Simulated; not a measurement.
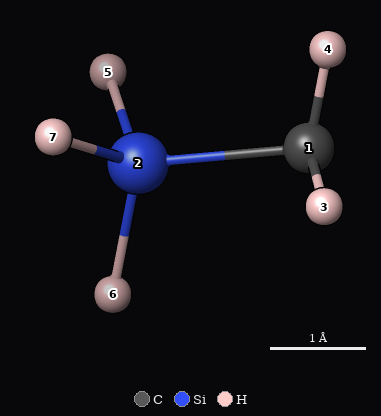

**Figure 1.** The structure as given in the input (ball-and-stick view, seen at a tilt; atoms are numbered from 1 in the order of the input). Bond lengths as drawn: C–H 1.10 Å, C–Si 1.88 Å and H–Si 1.48 to 1.49 Å.

# Geometry relaxation of CH$_{5}$Si

The run: geometry relaxation of CH$_{5}$Si, multiplicity 2. Method and program: B3LYP/def2-SVP, UKS.

Figures and captions count atoms from 1; the log counts them from 0 in places.

Input file:
```yaml
basis:
  gaussian:
    orbitals: def2-SVP
crystal:
  periodic: [false, false, false]
  atoms:
    - {symbol: C, position_ang: [0.349200, -0.305900, 0.605500]}
    - {symbol: Si, position_ang: [-0.157200, -1.306900, -0.899700]}
    - {symbol: H, position_ang: [1.437100, -0.385200, 0.722600]}
    - {symbol: H, position_ang: [-0.101300, -0.751100, 1.498900]}
    - {symbol: H, position_ang: [-1.636400, -1.388400, -0.995700]}
    - {symbol: H, position_ang: [0.369900, -0.665700, -2.134100]}
    - {symbol: H, position_ang: [0.392600, -2.686000, -0.812200]}
relax: {}
magnetization:
  spin_polarized: true
  initial_magnetization: 1
hamiltonian:
  xc: {name: B3LYP}
```

Run on 1 thread of Arm Neoverse V2, 24 GiB of memory available, shared host.

Run as:
```bash
dft run molecule.yaml --threads 1 --pin off --max-ram 3480MiB --events-out events.jsonl --progress --plain --runs-dir runs
```

Output:
```
The last accepted step is kept in runs//last_step.txt (removed where the run ends without a failure and the disk answers)
Functional definition: B3LYP
  name "B3LYP"
  parameter a0 = 0.2
  parameter ax = 0.72
  parameter ac = 0.81
  exchange = (1 - a0 - ax)*slater_x + ax*b88_x + a0*exact_x
  correlation = (1 - ac)*vwn_rpa_c + ac*lyp_c
613 factors; integrals over basis functions are off by at most 4.9e-4 eV
mean field evaluation 1: about -8988.4455 eV, gradient 2.2e1 eV
mean field evaluation 2: about -8987.3573 eV, gradient 2.6e1 eV
mean field evaluation 4: about -8991.2494 eV, gradient 4.6e-1 eV
mean field evaluation 8: about -8991.2538 eV, gradient 8.8e-3 eV
mean field -8991.25376081 eV, -330.4224812192 hartree, gradient 2.9e-5 eV, S^2 0.753120; 0 other end points of the search recorded, 0 dependent functions left out
the calculation of the forces begins
reference -8991.25397259 eV, -330.4224890018 hartree; 13, 12 occupied and 44, 45 virtual orbitals, 613 factors
relax step   1: F+E_penalty+E_count = -8991.25376081 eV  Δ(F+E_penalty+E_count) = +0.000e0 eV  max|allowed force component| = 2.008e0 eV/Å  Δτ_max = 0.0000 Å  (24 SCF iters, accepted)
these checks for a lower state are left out or cut short: starts, cluster_reference, orbital_swaps, neighbouring_geometries, increment
613 factors; integrals over basis functions are off by at most 6.7e-4 eV
mean field evaluation 16: about -8991.1613 eV, gradient 7.0e0 eV
mean field -8991.50540366 eV, -330.4317289234 hartree, gradient 1.2e-5 eV, S^2 0.753979; 0 other end points of the search recorded, 0 dependent functions left out
the calculation of the forces begins
reference -8991.50562593 eV, -330.4317370914 hartree; 13, 12 occupied and 44, 45 virtual orbitals, 613 factors
relax step   2: F+E_penalty+E_count = -8991.50540366 eV  Δ(F+E_penalty+E_count) = -2.516e-1 eV  max|allowed force component| = 1.467e0 eV/Å  Δτ_max = 0.1859 Å  (27 SCF iters, accepted)
these checks for a lower state are left out or cut short: starts, cluster_reference, orbital_swaps, neighbouring_geometries, increment
613 factors; integrals over basis functions are off by at most 5.9e-4 eV
mean field -8991.61219613 eV, -330.4356534740 hartree, gradient 7.3e-6 eV, S^2 0.753653; 0 other end points of the search recorded, 0 dependent functions left out
the calculation of the forces begins
reference -8991.61241889 eV, -330.4356616602 hartree; 13, 12 occupied and 44, 45 virtual orbitals, 613 factors
relax step   3: F+E_penalty+E_count = -8991.61219613 eV  Δ(F+E_penalty+E_count) = -1.068e-1 eV  max|allowed force component| = 7.268e-1 eV/Å  Δτ_max = 0.1532 Å  (28 SCF iters, accepted)
these checks for a lower state are left out or cut short: starts, cluster_reference, orbital_swaps, neighbouring_geometries, increment
613 factors; integrals over basis functions are off by at most 5.9e-4 eV
mean field evaluation 32: about -8991.6615 eV, gradient 2.6e-2 eV
mean field -8991.66148773 eV, -330.4374649071 hartree, gradient 4.4e-5 eV, S^2 0.753657; 0 other end points of the search recorded, 0 dependent functions left out
the calculation of the forces begins
reference -8991.66171104 eV, -330.4374731135 hartree; 13, 12 occupied and 44, 45 virtual orbitals, 613 factors
relax step   4: F+E_penalty+E_count = -8991.66148773 eV  Δ(F+E_penalty+E_count) = -4.929e-2 eV  max|allowed force component| = 3.281e-1 eV/Å  Δτ_max = 0.0673 Å  (24 SCF iters, accepted)
these checks for a lower state are left out or cut short: starts, cluster_reference, orbital_swaps, neighbouring_geometries, increment
613 factors; integrals over basis functions are off by at most 6.0e-4 eV
mean field -8991.66196459 eV, -330.4374824313 hartree, gradient 3.9e-5 eV, S^2 0.753660; 0 other end points of the search recorded, 0 dependent functions left out
the calculation of the forces begins
reference -8991.66218766 eV, -330.4374906291 hartree; 13, 12 occupied and 44, 45 virtual orbitals, 613 factors
relax step   5: F+E_penalty+E_count = -8991.66196459 eV  Δ(F+E_penalty+E_count) = -4.769e-4 eV  max|allowed force component| = 1.266e-1 eV/Å  Δτ_max = 0.0226 Å  (25 SCF iters, accepted)
these checks for a lower state are left out or cut short: starts, cluster_reference, orbital_swaps, neighbouring_geometries, increment
613 factors; integrals over basis functions are off by at most 6.0e-4 eV
mean field -8991.66372462 eV, -330.4375471111 hartree, gradient 1.4e-5 eV, S^2 0.753673; 0 other end points of the search recorded, 0 dependent functions left out
the calculation of the forces begins
reference -8991.66394782 eV, -330.4375553136 hartree; 13, 12 occupied and 44, 45 virtual orbitals, 613 factors
relax step   6: F+E_penalty+E_count = -8991.66372462 eV  Δ(F+E_penalty+E_count) = -1.760e-3 eV  max|allowed force component| = 2.663e-2 eV/Å  Δτ_max = 0.0146 Å  (23 SCF iters, accepted)
these checks for a lower state are left out or cut short: starts, cluster_reference, orbital_swaps, neighbouring_geometries, increment
613 factors; integrals over basis functions are off by at most 6.0e-4 eV
mean field -8991.66375971 eV, -330.4375484007 hartree, gradient 2.2e-5 eV, S^2 0.753672; 0 other end points of the search recorded, 0 dependent functions left out
the calculation of the forces begins
reference -8991.66398299 eV, -330.4375566061 hartree; 13, 12 occupied and 44, 45 virtual orbitals, 613 factors
relax step   7: F+E_penalty+E_count = -8991.66375971 eV  Δ(F+E_penalty+E_count) = -3.509e-5 eV  max|allowed force component| = 2.321e-3 eV/Å  Δτ_max = 0.0044 Å  (21 SCF iters, accepted)
613 factors; integrals over basis functions are off by at most 6.0e-4 eV
mean field evaluation 64: about -8991.6638 eV, gradient 2.7e-4 eV
```

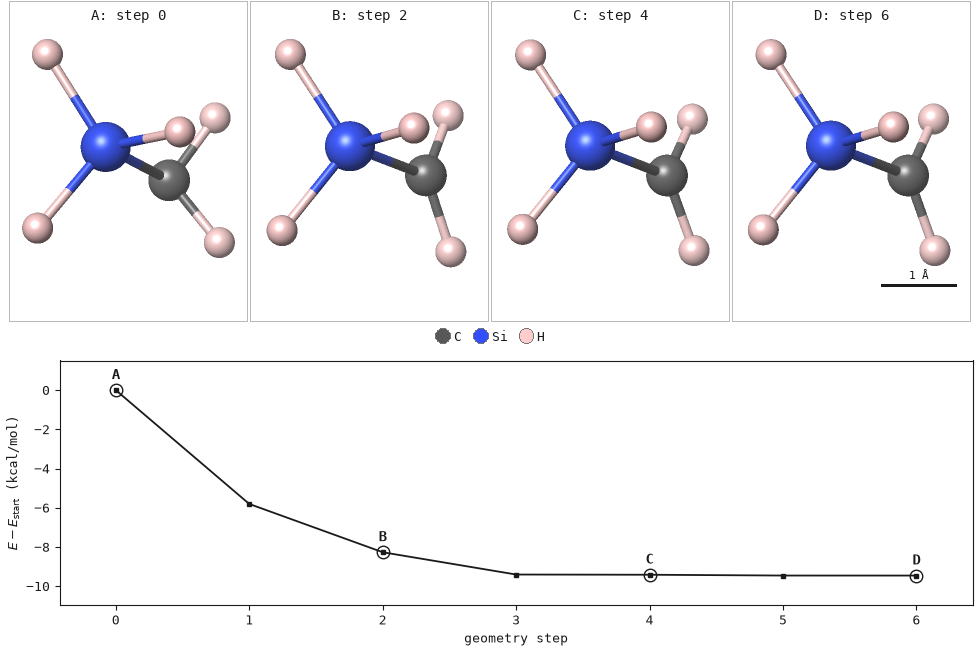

**Figure 2.** Frames of the relaxation (ball-and-stick view, seen at a tilt) above the curves, on which the letters mark them (the first geometry is step 0 here and step 1 in the log).

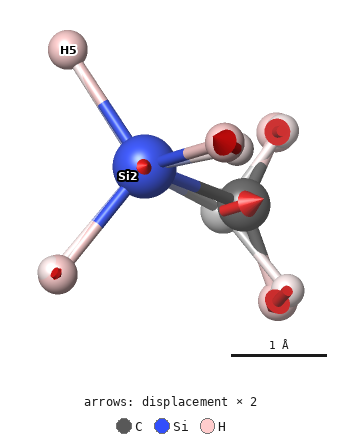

**Figure 3.** Start (faint) and end (solid) with the displacements as red arrows, magnified 2 times (ball-and-stick view, seen at a tilt). The two geometries are laid on each other by the best rigid fit. The atom that moves furthest after the best rigid fit is C1 (0.30 Å). Largest moves by element: C 0.30 Å, H 0.26 Å, Si 0.07 Å. Among the contacts that change: C1–Si2 1.877 → 1.855 Å, Si2–H7 1.487 → 1.499 Å, Si2–H5 1.485 → 1.493 Å, Si2–H6 1.488 → 1.494 Å. Among the angles that change: Si2–C1–H3 108.3° → 122.5°, Si2–C1–H4 109.0° → 122.7°, H3–C1–H4 106.9° → 114.7°. The energy falls by 9.45 kcal/mol in 6 geometry steps. The largest force component goes from 2 to 0.0023 eV/Å. (Atoms are counted from 1 in the order of the input.)

```
mean field -8991.66375971 eV, -330.4375484007 hartree, gradient 2.2e-5 eV, S^2 0.753672; 1 other end points of the search recorded, 0 dependent functions left out
the calculation of the forces begins
reference -8991.66398299 eV, -330.4375566061 hartree; 13, 12 occupied and 44, 45 virtual orbitals, 613 factors
Total energy: -8991.66398299 eV, -330.4375566061 hartree
Atom 0 at     0.443264    -0.583474     0.657072 Å, force     0.000435    -0.000525    -0.000163 eV/Å
Atom 1 at    -0.144221    -1.376612    -0.913647 Å, force    -0.000024    -0.002321    -0.001979 eV/Å
Atom 2 at     1.437267    -0.131931     0.753727 Å, force    -0.000229     0.000457    -0.000098 eV/Å
Atom 3 at    -0.156445    -0.571194     1.574195 Å, force    -0.000041    -0.000208     0.000339 eV/Å
Atom 4 at    -1.635789    -1.369359    -0.974078 Å, force     0.000480     0.000413     0.000193 eV/Å
Atom 5 at     0.402562    -0.653971    -2.100894 Å, force    -0.000064    -0.000076     0.000779 eV/Å
Atom 6 at     0.307261    -2.802659    -1.011074 Å, force    -0.000557     0.002260     0.000929 eV/Å
Dipole moment:     0.045764     0.051519     0.116742 e Å
```

Trajectory as extended XYZ (Å, eV, eV/Å), 7 frames, from step=1 to step=7:
```
7
Properties=species:S:1:pos:R:3:forces:R:3 step=1 energy=-8991.25376
C     0.3492   -0.3059    0.6055    0.4057  -2.0080  -0.2515
Si   -0.1572   -1.3069   -0.8997   -0.3067   0.8788  -0.2277
H     1.4371   -0.3852    0.7226    0.2699   0.8114   0.1062
H    -0.1013   -0.7511    1.4989   -0.3737   0.6172   0.4605
H    -1.6364   -1.3884   -0.9957   -0.1429  -0.0872  -0.0542
H     0.3699   -0.6657   -2.1341    0.0346  -0.0629  -0.1510
H     0.3926   -2.6860   -0.8122    0.1131  -0.1493   0.1178
7
Properties=species:S:1:pos:R:3:forces:R:3 step=2 energy=-8991.50540
C     0.3970   -0.4799    0.6304    0.9361  -0.2612   1.1307
Si   -0.1844   -1.3171   -0.9565    0.2526   0.1281   0.5453
H     1.5071   -0.2338    0.8047   -1.4667  -0.1614  -0.4550
H    -0.1114   -0.6610    1.6334    0.3059   0.2890  -1.1976
H    -1.6693   -1.4013   -1.0575   -0.0056   0.0714   0.0554
H     0.3581   -0.6885   -2.1966    0.0135   0.0794   0.0788
H     0.3568   -2.7075   -0.8727   -0.0360  -0.1453  -0.1576
7
Properties=species:S:1:pos:R:3:forces:R:3 step=3 energy=-8991.61220
C     0.4423   -0.5863    0.6543   -0.0005   0.0842   0.0543
Si   -0.1376   -1.3558   -0.8875   -0.2526  -0.4086  -0.7268
H     1.4515   -0.1658    0.6850   -0.0408   0.1164   0.4508
H    -0.2096   -0.6015    1.5321    0.3219   0.2105   0.2654
H    -1.6337   -1.3605   -0.9464    0.0674  -0.0102  -0.0287
H     0.4119   -0.6349   -2.0810   -0.0449  -0.0531   0.0377
H     0.3291   -2.7844   -0.9713   -0.0504   0.0608  -0.0527
7
Properties=species:S:1:pos:R:3:forces:R:3 step=4 energy=-8991.66149
C     0.4455   -0.5815    0.6624   -0.1266  -0.1465  -0.3281
Si   -0.1446   -1.3758   -0.9137    0.0276   0.0416   0.0778
H     1.4409   -0.1419    0.7471    0.1186   0.0772   0.0889
H    -0.1645   -0.5704    1.5671   -0.0236   0.0391   0.1639
H    -1.6378   -1.3696   -0.9717    0.0295  -0.0074  -0.0028
H     0.4004   -0.6491   -2.1012   -0.0096  -0.0217   0.0177
H     0.3141   -2.8009   -1.0046   -0.0159   0.0178  -0.0175
7
Properties=species:S:1:pos:R:3:forces:R:3 step=5 energy=-8991.66196
C     0.4422   -0.5811    0.6569    0.0276  -0.0028   0.0391
Si   -0.1427   -1.3769   -0.9111    0.0055   0.0177   0.0244
H     1.4373   -0.1327    0.7562    0.0051   0.0037  -0.0082
H    -0.1572   -0.5661    1.5740   -0.0120  -0.0022   0.0009
H    -1.6274   -1.3744   -0.9724   -0.1266   0.0178   0.0028
H     0.4007   -0.6610   -2.0956    0.0445   0.0797  -0.0899
H     0.3010   -2.7971   -1.0227    0.0560  -0.1138   0.0309
7
Properties=species:S:1:pos:R:3:forces:R:3 step=6 energy=-8991.66373
C     0.4435   -0.5846    0.6570    0.0010   0.0022  -0.0036
Si   -0.1443   -1.3777   -0.9144    0.0085   0.0166   0.0266
H     1.4386   -0.1346    0.7540   -0.0101  -0.0052   0.0012
H    -0.1586   -0.5676    1.5728    0.0064  -0.0009  -0.0052
H    -1.6353   -1.3698   -0.9727   -0.0104  -0.0041  -0.0032
H     0.4011   -0.6524   -2.0999    0.0040   0.0005  -0.0111
H     0.3089   -2.8024   -1.0116    0.0006  -0.0091  -0.0048
7
Properties=species:S:1:pos:R:3:forces:R:3 step=7 energy=-8991.66376
C     0.4433   -0.5835    0.6571    0.0004  -0.0005  -0.0002
Si   -0.1442   -1.3766   -0.9136    0.0000  -0.0023  -0.0020
H     1.4373   -0.1319    0.7537   -0.0002   0.0005  -0.0001
H    -0.1564   -0.5712    1.5742    0.0000  -0.0002   0.0003
H    -1.6358   -1.3694   -0.9741    0.0005   0.0004   0.0002
H     0.4026   -0.6540   -2.1009   -0.0001  -0.0001   0.0008
H     0.3073   -2.8027   -1.0111   -0.0006   0.0023   0.0009
```

Key numbers:

| quantity | value |
| --- | --- |
| outcome | converged |
| total energy | −330.437557 hartree |
| basis functions | 57 |
| largest force | 0.003 eV/Å |
| ⟨S²⟩ | 0.754 |
| SCF solution under orbital rotations | stable |
| dipole moment | 0.65 D |
| wall time | 12 s |
| peak memory | 0.12 GiB |
